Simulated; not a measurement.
**How many bands does the GW gap of LaBi (honeycomb monolayer) need?**

How do accuracy and time trade against each other in G0W0 on LaBi (honeycomb monolayer)?

Calculated with an electronic-structure code; G0W0 on PBE, plane waves, PAW.

## Step 1: Starting point

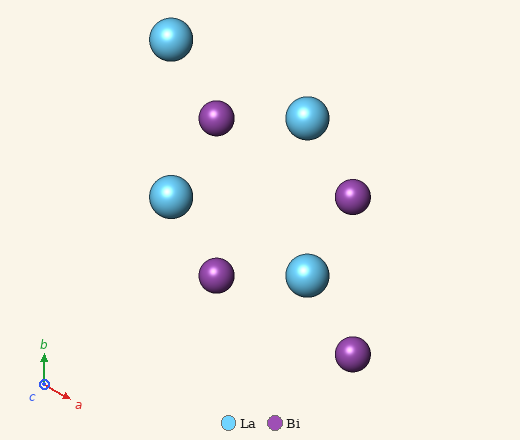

The cell as given, from above (lanthanum blue, bismuth purple). 2×2×1 cells are drawn.

The cell holds 2 atoms: 1 La and 1 Bi. Cell: a = 5.405 Å, b = 5.405 Å, c = 23.200 Å, α = 90.0°, β = 90.0°, γ = 120.0°. Vacuum lies along c.

The structure was relaxed with PBE. The runs that relaxed it are not among those shown. Spin-orbit coupling is left out unless a step names it. The default PAW set here is soft_2. Its files were made with PBE. The Coulomb interaction is cut off across the vacuum.

## Step 2: 128 empty bands, screening to 21 eV

Now the one-shot GW correction: screening in the RPA, then the self-energy of the levels asked for.

File input.yaml:

```yaml
crystal:
  lattice:
    - [5.4052815204, 0.0, 0.0]
    - [-2.7026407602, 4.6811111113, 0.0]
    - [0.0, 0.0, 23.2]
  atoms:
    - { symbol: La, position: [0.3333333333, 0.6666666667, 0.4995783289] }
    - { symbol: Bi, position: [0.6666666667, 0.3333333333, 0.5004216711] }
  periodic: [true, true, false]
kpoints:
  mp_grid: { grid: [3, 3, 1] }
hamiltonian:
  xc: pbe
scf:
  occupations: { method: fixed }
gw:
  n_empty_bands: 128
  ecut_chi: 21.0
  qp_bands: [v2, c2]
  qp_kpoints: band_edges
  screening: { model: contour_deformation }
```

The run is started by

```console
$ dft run input.yaml --threads 4 --pin off --max-ram 13824MiB --backend cpu --events-out ev --progress --plain --runs-dir out
```

Numbers of over 12 decimals in the logs are rounded to 6 here.

Output:

```text
Engine: dft, aarch64-unknown-linux-gnu
Pseudopotentials: kind: paw
Pseudopotential: La, paw, valence charge 11, recommended cutoff 420 eV (normal), La.paw
Pseudopotential: Bi, paw, valence charge 15, recommended cutoff 420 eV (normal), Bi.paw
Functional definition: PBE
  parameter kappa = 0.804
  parameter beta = 0.066725
  exchange = pbe_x(kappa = kappa, mu = beta*pi^2/3)
  correlation = pbe_c(beta = beta)
Crystal: 2 atoms, lattice volume = 587.023 Å³
Basis set: ecut = 420 eV, 11447 PW (Γ)
Bands: 17, of which v1, the nominal top of the filled ones, is band 13 counted from 1 (12 counted from 0)
Symmetry: 6 space group operations
Space group: P3m1 (ITA 156), of the structure as read, at distance tolerance 8.4e-5 Å
k-points: 3 of 9 (time reversal used)
Non-local potential: La, projectors of the file, l = 0: 3, l = 1: 2, l = 2: 2, l = 3: 3
Non-local potential: Bi, projectors of the file, l = 0: 2, l = 1: 2, l = 2: 2, l = 3: 2
PAW form: soft (Blöchl's): semilocal exchange-correlation on the pseudo side does not see the compensation charge
PAW one-centre angular grid: La, 590 points (default); XC on 64 Gauss nodes
PAW one-centre angular grid: Bi, 590 points (default); XC on 64 Gauss nodes
Initial density: superposition of atomic densities (neutral atoms: chi_scale 0, normalization atom), corrected by the library's trained network
Initial wavefunctions: pseudopotential atomic-orbital guess
Functional: x = pbe(κ = 0.804, μ = 0.219515), c = pbe(β = 0.066725)
SCF iter   1: F=—  HF=-18646.608310 eV  |F-HF|=—  |Δ(HF+E_count)|=         —  Δρ=1.25e-3  dr2=1.65e-2  ethr=1.77e-3  ⟨swp⟩=6.3  Hψ=258  notcnv=0  defer=4
preconditioner: auto → Resta (q_TF=auto, 1.623 Å⁻¹)  ε∞=3.5  [insulator: Δε(μ)=1.328 eV  Ē_g=2.362 eV  n_scr=52 (ndim 8)  ℏωp=3.8 eV  f_vac=0.768  ε∞_Penn≈3.5  vacuum switching on, ρ_ref=4.0e-4 e/Å³]
SCF iter   2: F=—  HF=-18646.608409 eV  |F-HF|=—  |Δ(HF+E_count)|=   9.85e-5  Δρ=5.91e-4  dr2=3.21e-3  ethr=6.33e-5  ⟨swp⟩=4.3  Hψ=151  notcnv=0  defer=5
SCF iter   3: F=—  HF=-18646.609286 eV  |F-HF|=—  |Δ(HF+E_count)|=   8.77e-4  Δρ=2.87e-4  dr2=1.15e-3  ethr=1.23e-5  ⟨swp⟩=4.7  Hψ=98  notcnv=0  defer=5
SCF iter   4: F=—  HF=-18646.610146 eV  |F-HF|=—  |Δ(HF+E_count)|=   8.61e-4  Δρ=6.26e-5  dr2=6.85e-5  ethr=4.43e-6  ⟨swp⟩=4.3  Hψ=100  notcnv=0  defer=5
SCF iter   5: F=—  HF=-18646.610171 eV  |F-HF|=—  |Δ(HF+E_count)|=   2.45e-5  Δρ=2.17e-5  dr2=7.24e-6  ethr=2.63e-7  ⟨swp⟩=3.3  Hψ=101  notcnv=0  defer=4
SCF iter   6: F=—  HF=-18646.610167 eV  |F-HF|=—  |Δ(HF+E_count)|=   3.46e-6  Δρ=7.25e-6  dr2=6.85e-7  ethr=2.79e-8  ⟨swp⟩=3.0  Hψ=94  notcnv=0  defer=3
SCF iter   7: F=—  HF=-18646.610167 eV  |F-HF|=—  |Δ(HF+E_count)|=   9.61e-8  Δρ=2.46e-6  dr2=2.03e-7  ethr=3.85e-10  ⟨swp⟩=10.3  Hψ=325  notcnv=0
SCF iter   8: F=-18646.610167 eV  HF=-18646.610167 eV  |F-HF|=8.14e-9  |Δ(HF+E_count)|=   1.20e-8  Δρ=1.31e-6  dr2=1.66e-8  ethr=3.85e-10  ⟨swp⟩=3.3  Hψ=125  notcnv=0
SCF 1 converged in 8 iterations: F = -18646.610167 eV  dr2 = 1.66e-8
  greatest PAW one-centre occupation: 0.986 electrons in one spin orbital (limit 2), on the Bi atom at site 1 (counted from 0), in its partial waves of l = 2
NSCF: frozen V_eff on 3 k-points
G₀W₀ screening: q 1/3
[... further progress lines ...]
NSCF: frozen V_eff on 1 k-points
SCF converged after 8 iterations
Free energy (F): -18646.610167 eV
Harris-Foulkes:  -18646.610167 eV  (|F-HF|=8.14e-9)
Internal energy: -18646.610167 eV  (E = F + TS)
E sigma→0 (E₀):  -18646.610167 eV
Fermi energy:    -4.022652 eV
--- Per-component energies (eV) ---
  E_band       = -500.890672
  E_kinetic    = 493.373902
  E_local      = -14621.491496  (includes V_loc(G=0)·N_el)
  E_nonlocal   = 654.244150
  E_hartree    = 6806.086612
  E_xc         = -287.585356
  E_vxc        = -287.924559  (∫ρ·V_xc dr)
  E_paw        = -16081.284680  (= ΣΔE_a)
  E_vpaw       = -351.255351  (= ΣTr[D̂ρ^β])
  E_aug_tail   = -0.000436  (compensation charges beyond the density's cutoff)
  E_ewald      = 4390.047138
  E_smearing   = -0.000000  (= −TS)
  E_closure    = 0.000000  (closes the sum)
  Σ components = -18646.610167   (vs F -18646.610167, Δ=0.00e0)
--- Band table (eV) ---
  k-point 0: bands = [... 9 lower, -13.1877, -4.9738, -4.9738, -4.1502, -2.7384, -2.3095, -2.3095, -2.3024]
  k-point 1: bands = [... 9 lower, -12.9140, -5.1932, -4.3879, -4.3182, -2.3640, -2.3494, -2.3272, -2.3043]
  k-point 2: bands = [... 9 lower, -12.7730, -5.0064, -4.4443, -4.0227, -2.4401, -2.4207, -2.3429, -2.3246]
--- G₀W₀: contour deformation, 6 samples at zero and on the imaginary axis and 1 off it, 9 q-points, 128 empty bands' worth ---
  eigenvalues of the whole cell's RPA ε∞ on this k-mesh (on a slab, of 1 + 4πα/V) = 1.1560, 2.4845, 2.4845; static W/v taken at q = 0 is 0.597223
  gw.qp_kpoints: band_edges: 3 of 3 stored k-points solved, in 1 pass; an edge of the gap read off the rows below is read off those points alone
  `?` marks the rows in doubt; gw_qp.tsv's column doubts and the gw_qp event give each row's grounds
    ik  band        ε_KS         Σx   Σc(E_QP)       V_xc       Z   E_QP_lin       E_QP  E_QP is
     0    12     -4.9738   -14.2554     1.7527   -12.3090  0.6765    -5.1701    -5.1676  root
     0    13     -4.1502   -11.6362     1.0482   -10.2488  0.7144    -4.4945    -4.4894  root
     0    14     -2.7384    -5.3830    -3.7558   -10.1636  0.7029    -1.6308    -1.7136  root
     0    15     -2.3095   -20.0694    -9.6380   -33.9252  0.5387     1.7981     1.9084  root ?
     1    12     -4.3879   -11.8534     1.0581   -10.4593  0.7010    -4.7293    -4.7239  root
     1    13     -4.3182   -14.6703     1.3009   -13.3369  0.7019    -4.3507    -4.3507  root
     1    14     -2.3640   -11.7275    -6.7719   -20.4020  0.6173     0.1800    -0.4614  root ?
     1    15     -2.3494   -19.6000    -9.2771   -33.0570  0.5455     1.6949     1.8305  root ?
     2    12     -4.4443   -12.1121     1.0815   -10.7189  0.6963    -4.7608    -4.7560  root
     2    13     -4.0227   -13.5749     1.3090   -12.0240  0.7176    -4.2671    -4.2646  root
     2    14     -2.4401    -7.8548    -3.5453   -12.5284  0.6890    -1.2111    -1.3118  root ?
     2    15     -2.4207    -7.9789    -3.7202   -12.8743  0.6839    -1.1271    -1.2455  root ?
```

The job ended after 13 s (4 threads of Arm Neoverse V1, shared host; peak memory 1.3 GiB; 49 s of CPU time).

In the SCF lines HF is the Harris–Foulkes energy and dr2 the Hartree energy of the density residual, in eV; the loop may stop once dr2 is under the threshold and the program's other checks hold. Hψ counts applications of the Hamiltonian.

Numbers from this step:

```
bands summed                                 : 141
plane waves in the screening matrix          : 125
q-points in the mesh                         : 9
G0W0 gap on the mesh                         : 2.551 eV
k of the valence top                         : 0.3333, 0.3333, 0
k of the conduction bottom                   : 0, 0, 0
starting gap on the mesh                     : 1.284 eV
Z at the valence top                         : 0.7176
Z at the conduction bottom                   : 0.7029
least direct G0W0 gap on the computed points : 2.776 eV
```

The gap on the mesh goes from 1.28 eV to 2.55 eV, a correction of +1.27 eV. Between the two edge states, bare exchange in place of the xc potential would open the gap by 6.33 eV, and correlation takes back 5.06 eV.

## Step 3: 362 empty bands, screening to 42 eV

Bands and screening cutoff are moved together, since each hides the error of the other.

Edit input.yaml of step 2 so:

```diff
@@ -16,4 +16,4 @@
 gw:
-  n_empty_bands: 128
-  ecut_chi: 21.0
+  n_empty_bands: 362
+  ecut_chi: 42.0
   qp_bands: [v2, c2]
```

Output:

```text
[...]
Crystal: 2 atoms, lattice volume = 587.023 Å³
Basis set: ecut = 420 eV, 11447 PW (Γ)
Bands: 17, of which v1, the nominal top of the filled ones, is band 13 counted from 1 (12 counted from 0)
Symmetry: 6 space group operations
[...]
k-points: 3 of 9 (time reversal used)
[...]
SCF iter   1: F=—  HF=-18646.608310 eV  |F-HF|=—  |Δ(HF+E_count)|=         —  Δρ=1.25e-3  dr2=1.65e-2  ethr=1.77e-3  ⟨swp⟩=6.3  Hψ=258  notcnv=0  defer=4
[...]
SCF iter   8: F=-18646.610167 eV  HF=-18646.610167 eV  |F-HF|=8.14e-9  |Δ(HF+E_count)|=   1.20e-8  Δρ=1.31e-6  dr2=1.66e-8  ethr=3.85e-10  ⟨swp⟩=3.3  Hψ=125  notcnv=0
SCF 1 converged in 8 iterations: F = -18646.610167 eV  dr2 = 1.66e-8
[...]
NSCF: frozen V_eff on 3 k-points
G₀W₀ screening: q 1/3
[... further progress lines ...]
[...]
SCF converged after 8 iterations
Free energy (F): -18646.610167 eV
[...]
Internal energy: -18646.610167 eV  (E = F + TS)
E sigma→0 (E₀):  -18646.610167 eV
Fermi energy:    -4.022652 eV
[...]
--- Band table (eV) ---
  k-point 0: bands = [... 9 lower, -13.1877, -4.9738, -4.9738, -4.1502, -2.7384, -2.3095, -2.3095, -2.3024]
  k-point 1: bands = [... 9 lower, -12.9140, -5.1932, -4.3879, -4.3182, -2.3640, -2.3494, -2.3272, -2.3043]
  k-point 2: bands = [... 9 lower, -12.7730, -5.0064, -4.4443, -4.0227, -2.4401, -2.4207, -2.3429, -2.3246]
[...]
0    12     -4.9738   -14.2554     1.4962   -12.3090  0.6696    -5.4389    -5.4241  root
     0    13     -4.1502   -11.6362     0.8370   -10.2488  0.7085    -4.7150    -4.7005  root
     0    14     -2.7384    -5.3830    -3.9265   -10.1636  0.6985    -1.8311    -1.8843  root
     0    15     -2.3095   -20.0694    -9.5826   -33.9252  0.5059     0.9252     1.9637  root ?
     1    12     -4.3879   -11.8534     0.8382   -10.4593  0.6951    -4.9599    -4.9439  root
     1    13     -4.3182   -14.6703     1.0036   -13.3369  0.6939    -4.6530    -4.6480  root
     1    14     -2.3640   -11.7275    -7.0556   -20.4020  0.5984    -0.3097    -0.7451  root ?
     1    15     -2.3494   -19.6000    -9.2190   -33.0570  0.5133     0.8428     1.8885  root ?
     2    12     -4.4443   -12.1121     0.8521   -10.7189  0.6903    -5.0010    -4.9854  root
     2    13     -4.0227   -13.5749     1.0621   -12.0240  0.7112    -4.5224    -4.5114  root
     2    14     -2.4401    -7.8548    -3.7869   -12.5284  0.6805    -1.4974    -1.5534  root
     2    15     -2.4207    -7.9789    -3.9637   -12.8743  0.6748    -1.4226    -1.4890  root
```

It took 62 s on 4 threads; peak memory 3.5 GiB.

This step gave:

```
bands summed                                 : 375
plane waves in the screening matrix          : 355
q-points in the mesh                         : 9
G0W0 gap on the mesh                         : 2.627 eV
k of the valence top                         : 0.3333, 0.3333, 0
k of the conduction bottom                   : 0, 0, 0
starting gap on the mesh                     : 1.284 eV
Z at the valence top                         : 0.7112
Z at the conduction bottom                   : 0.6985
least direct G0W0 gap on the computed points : 2.816 eV
```

Against the run with 3×3×1 mesh, 128 empty bands, screening to 21 eV, the gap moves by +0.08 eV.

## Step 4: 780 empty bands, screening to 70 eV

Edit input.yaml of step 3 so:

```diff
@@ -15,5 +15,6 @@
   occupations: { method: fixed }
+  convergence: { dr2_threshold: 1.0e-10 }
 gw:
-  n_empty_bands: 362
-  ecut_chi: 42.0
+  n_empty_bands: 780
+  ecut_chi: 70.0
   qp_bands: [v2, c2]
```

Output:

```text
[...]
Crystal: 2 atoms, lattice volume = 587.023 Å³
Basis set: ecut = 420 eV, 11447 PW (Γ)
Bands: 17, of which v1, the nominal top of the filled ones, is band 13 counted from 1 (12 counted from 0)
Symmetry: 6 space group operations
[...]
k-points: 3 of 9 (time reversal used)
[...]
1    15     -2.3492   -19.5998   -11.6714   -33.0567  0.4988     0.3853    -0.5638  root ?
     2    12     -4.4441   -12.1120     0.7033   -10.7188  0.6886    -5.1606    -5.1339  root
     2    13     -4.0225   -13.5748     0.8830   -12.0239  0.7085    -4.7120    -4.6905  root
     2    14     -2.4400    -7.8531    -3.9457   -12.5263  0.6766    -1.6773    -1.7125  root
     2    15     -2.4205    -7.9805    -4.1225   -12.8760  0.6706    -1.6049    -1.6475  root
[key lines of the parts left out:]
SCF converged after 10 iterations
Free energy (F): -18646.610167 eV
Fermi energy:    -4.022483 eV
```

The job ended after 5 min (4 threads; peak memory 8.5 GiB).

Numbers from this step:

```
bands summed                                 : 793
plane waves in the screening matrix          : 799
G0W0 gap on the mesh                         : 2.703 eV
k of the valence top                         : 0.3333, 0.3333, 0
k of the conduction bottom                   : 0, 0, 0
starting gap on the mesh                     : 1.284 eV
least direct G0W0 gap on the computed points : 2.853 eV
```

Against the run with 3×3×1 mesh, 362 empty bands, screening to 42 eV, the gap moves by +0.08 eV.

## Step 5: 1434 empty bands, screening to 105 eV

Edit input.yaml of step 4 so:

```diff
@@ -15,6 +15,5 @@
   occupations: { method: fixed }
-  convergence: { dr2_threshold: 1.0e-10 }
 gw:
-  n_empty_bands: 780
-  ecut_chi: 70.0
+  n_empty_bands: 1434
+  ecut_chi: 105.0
   qp_bands: [v2, c2]
```

Output:

```text
[...]
Crystal: 2 atoms, lattice volume = 587.023 Å³
Basis set: ecut = 420 eV, 11447 PW (Γ)
Bands: 17, of which v1, the nominal top of the filled ones, is band 13 counted from 1 (12 counted from 0)
Symmetry: 6 space group operations
[...]
k-points: 3 of 9 (time reversal used)
[...]
1    15     -2.3494   -19.6000    -9.6440   -33.0570  0.4897     0.1285     1.4635  root ?
     2    12     -4.4443   -12.1121     0.6169   -10.7189  0.6880    -5.2557    -5.2206  root
     2    13     -4.0227   -13.5749     0.7735   -12.0240  0.7075    -4.8308    -4.8001  root
     2    14     -2.4401    -7.8548    -4.0448   -12.5284  0.6740    -1.7857    -1.8113  root
     2    15     -2.4207    -7.9789    -4.2214   -12.8743  0.6678    -1.7153    -1.7467  root
[key lines of the parts left out:]
SCF converged after 8 iterations
Free energy (F): -18646.610167 eV
Fermi energy:    -4.022652 eV
```

Elapsed: 14 min, on 4 threads; peak memory 7.4 GiB.

Numbers from this step:

```yaml
bands_summed: 1447
plane_waves_in_the_screening_matrix: 1449
g0w0_gap_on_the_mesh: 2.753 eV
k_of_the_valence_top: 0.3333, 0.3333, 0
k_of_the_conduction_bottom: 0, 0, 0
starting_gap_on_the_mesh: 1.284 eV
least_direct_g0w0_gap_on_the_computed_points: 2.878 eV
```

Against the run with 3×3×1 mesh, 780 empty bands, screening to 70 eV, the gap moves by +0.05 eV.

## Step 6: Changing the k mesh: 6×6×1 mesh, 362 empty bands, screening to 42 eV

A second mesh at equal bands and cutoff isolates the sampling error. Bands and cutoff differ from the step before, so it is read against an earlier run that matches them.

Edit input.yaml of step 5 so:

```diff
@@ -10,3 +10,3 @@
 kpoints:
-  mp_grid: { grid: [3, 3, 1] }
+  mp_grid: { grid: [6, 6, 1] }
 hamiltonian:
@@ -16,4 +16,4 @@
 gw:
-  n_empty_bands: 1434
-  ecut_chi: 105.0
+  n_empty_bands: 362
+  ecut_chi: 42.0
   qp_bands: [v2, c2]
```

Output:

```text
[...]
Crystal: 2 atoms, lattice volume = 587.023 Å³
Basis set: ecut = 420 eV, 11447 PW (Γ)
Bands: 17, of which v1, the nominal top of the filled ones, is band 13 counted from 1 (12 counted from 0)
Symmetry: 6 space group operations
[...]
k-points: 7 of 36 (time reversal used)
[...]
5    15     -2.3171   -15.8292    -7.4532   -26.2606  0.5609     0.2342     0.6611  root ?
     6    12     -4.4348   -12.0893     0.8420   -10.7052  0.6876    -4.9930    -4.9768  root
     6    13     -4.0132   -13.4616     0.9842   -11.9897  0.7143    -4.5115    -4.5009  root
     6    14     -2.4306    -7.3848    -3.6333   -11.8083  0.6848    -1.5997    -1.6405  root
     6    15     -2.4102    -8.3187    -3.8686   -13.1211  0.6758    -1.4119    -1.4763  root
[key lines of the parts left out:]
SCF converged after 8 iterations
Free energy (F): -18646.593778 eV
Fermi energy:    -3.997633 eV
```

Elapsed: 3.4 min, on 4 threads; peak memory 4.8 GiB; 13 min of CPU time.

Numbers from this step:

```
bands summed                                 : 375
plane waves in the screening matrix          : 355
G0W0 gap on the mesh                         : 2.277 eV
k of the valence top                         : 0, -0.5, 0
k of the conduction bottom                   : 0, 0, 0
starting gap on the mesh                     : 1.267 eV
least direct G0W0 gap on the computed points : 2.789 eV
```

Against the run with 3×3×1 mesh, 362 empty bands, screening to 42 eV, the gap moves by −0.35 eV. A band edge is found at another k point on this mesh.

## Step 7: Convergence and cost

Times are wall times on 4 threads of Arm Neoverse V1, shared host, good to a factor of about two.

| mesh | files | frequency | bands summed | cutoff (eV) | start (eV) | G0W0 (eV) | time | host memory (GiB) |
| --- | --- | --- | --- | --- | --- | --- | --- | --- |
| 3×3×1 | default PAW | contour deformation | 141 | 21 | 1.284 | 2.551 | 13 s | 1.3 |
| 3×3×1 | default PAW | contour deformation | 375 | 42 | 1.284 | 2.627 | 62 s | 3.5 |
| 3×3×1 | default PAW | contour deformation | 793 | 70 | 1.284 | 2.703 | 5 min | 8.5 |
| 3×3×1 | default PAW | contour deformation | 1447 | 105 | 1.284 | 2.753 | 14 min | 7.4 |
| 6×6×1 | default PAW | contour deformation | 375 | 42 | 1.267 | 2.277 | 3.4 min | 4.8 |

The parts of the quasiparticle energy at the two band edges (eV; QP = start + Σx + Σc − Vxc):

| run | edge | start | Σx | Σc | Vxc | Z | QP |
| --- | --- | --- | --- | --- | --- | --- | --- |
| 141 bands | valence top | -4.02 | -13.57 | 1.31 | -12.02 | 0.72 | -4.26 |
| 141 bands | conduction bottom | -2.74 | -5.38 | -3.76 | -10.16 | 0.70 | -1.71 |
| 375 bands | valence top | -4.02 | -13.57 | 1.06 | -12.02 | 0.71 | -4.51 |
| 375 bands | conduction bottom | -2.74 | -5.38 | -3.93 | -10.16 | 0.70 | -1.88 |
| 793 bands | valence top | -4.02 | -13.57 | 0.88 | -12.02 | 0.71 | -4.69 |
| 793 bands | conduction bottom | -2.74 | -5.38 | -4.03 | -10.16 | 0.70 | -1.99 |
| 1447 bands | valence top | -4.02 | -13.57 | 0.77 | -12.02 | 0.71 | -4.80 |
| 1447 bands | conduction bottom | -2.74 | -5.38 | -4.09 | -10.16 | 0.70 | -2.05 |

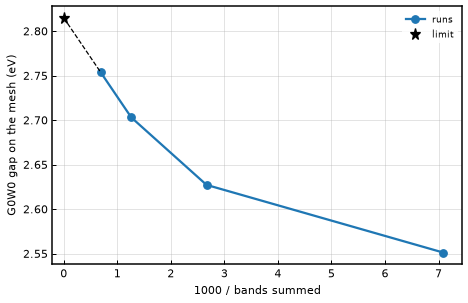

The gap against one over the number of bands; the dashed line carries the two highest rungs to the limit.

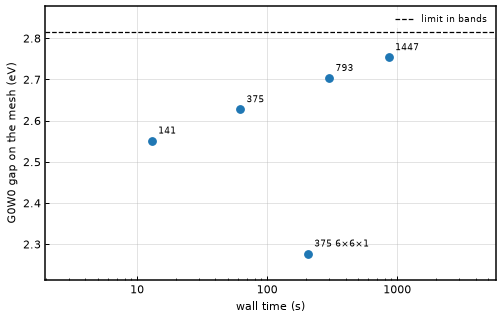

Result against wall time.

## Step 8: Outcome

```
141 bands, 21 eV                    : 2.551 eV
375 bands, 42 eV                    : 2.627 eV
793 bands, 70 eV                    : 2.703 eV
1447 bands, 105 eV                  : 2.753 eV
estimated limit in bands and cutoff : 2.81 eV
mesh and start                      : 3×3×1, PBE
```

**Reading.** A line in one over the bands through the two highest rungs gives 2.81 eV, +0.06 eV from the top rung; the pair below gives 2.77 eV, so the estimate is still climbing. The rungs stand 0.26 eV (141 bands), 0.19 eV (375 bands), 0.11 eV (793 bands) and 0.06 eV (1447 bands) from it. From 141 to 1447 bands the gap moves by +0.20 eV while the time grows 66-fold. Σc changes by −0.54 eV at the valence top and −0.33 eV at the conduction bottom, so the levels themselves move more than the gap between them. On the 6×6×1 mesh in place of 3×3×1 the gap differs by −0.35 eV, of which −0.02 eV is already in the start. The cheapest rung within 0.1 eV of this estimate is that with 1447 bands (14 min). Where an edge is built on 6p states of lead, bismuth or thallium, scalar-relativistic gaps usually stand too wide, by a few tenths to over one eV. Empty 4f levels lie among the conduction bands. Their place in the start is unsure; it enters the screening, and the edge itself where they lie low. The mesh in the plane is coarse for a sheet; gap and any exciton binding can still move on denser ones. The many-body steps are scalar-relativistic: spin-orbit coupling is not in them.

[Paths, hosts, dates, memory and timing lines, banners, echoed tables and standing remarks are left out of the program output.]

[Logs are printed without paths, hosts, clocks, repeated set-up lines and the standing remarks that a program may print on its own settings, such as how far it seeks lower states.]

[Runs of the session that timed out or met a known fault of the program may be left out.]

[Cells called generated may have been cut or substituted from an entry of the Crystallography Open Database or the Materials Project.]

[Hosts, paths, dates, database ids (printed as entryN), source tags and the programs' standing remarks are cut or masked in the printed files.]
